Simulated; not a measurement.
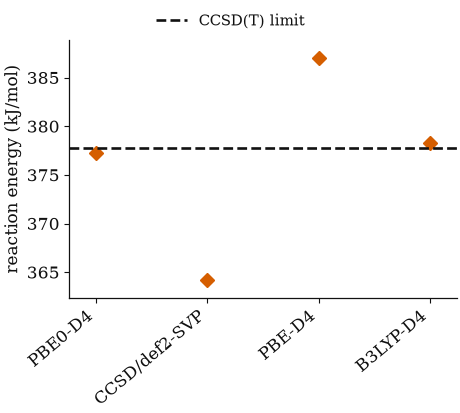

Electronic reaction energy of CH₅FO₂Si (CO[SiH](O)F) → CH₂ ([CH2]) [triplet] + SiH₃O₂F (O[SiH](O)F) (SMILES in brackets) at several levels (functionals in def2-TZVPP unless a basis is named), isolated molecules at PBE0-D4 triple-zeta geometries, minima by their frequencies, no zero-point or thermal terms. The line is frozen-core CCSD(T) at the basis limit (MP2 extrapolated from triple and quadruple zeta, plus CCSD(T) less MP2 in a smaller set). The distance of CCSD/def2-SVP to the limit includes basis error. The limit lies 9.2 kJ/mol from CCSD(T)/def2-TZVPP, so the line itself is uncertain by a part of that.

**What range do the values span, the line included?**

From 364.2 kJ/mol (CCSD/def2-SVP) to 387.0 kJ/mol (PBE-D4).

**Give the values.**

| level | kJ/mol | less CCSD(T) limit |
| --- | --- | --- |
| PBE0-D4 | 377.2 | −0.5 |
| CCSD/def2-SVP | 364.2 | −13.6 |
| PBE-D4 | 387.0 | 9.3 |
| B3LYP-D4 | 378.3 | 0.6 |
| CCSD(T) limit | 377.7 | 0.0 |

Caveats: one conformer of each flexible molecule; other spin states of the triplet species weren't compared here.
